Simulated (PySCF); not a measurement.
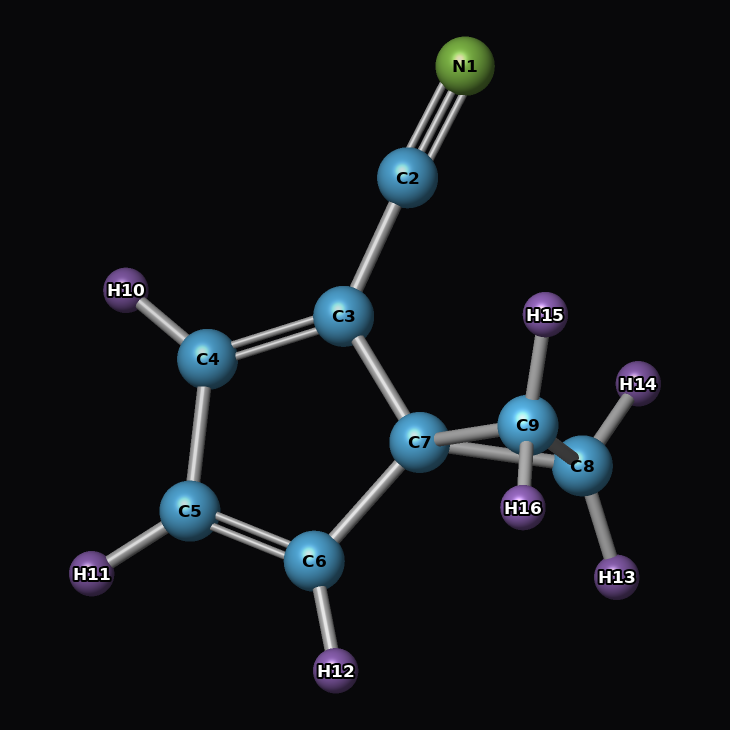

Computed geometry: PBE0-D3(BJ)/def2-SVP optimisation. No frequency run is at hand to confirm it as a minimum. Electric field gradients from the ground-state density, PBE0/pcSseg-1 in acetonitrile (IEF-PCM) (PySCF 2.14.0), non-relativistic apart from any core potentials.

Give the largest field-gradient component, the quadrupole coupling constant and the asymmetry for 14N at N1 (Q = 20.44 mb).

```json
{"atom": "N1", "V_zz (a.u.)": "−0.830", "e²qQ/h (MHz)": "−3.99", "η": "0.28"}
```

Time and hardware: the PBE0/pcSseg-1 NMR shielding run behind this (16 atoms in its input) took 44 s on one thread (processor not recorded).
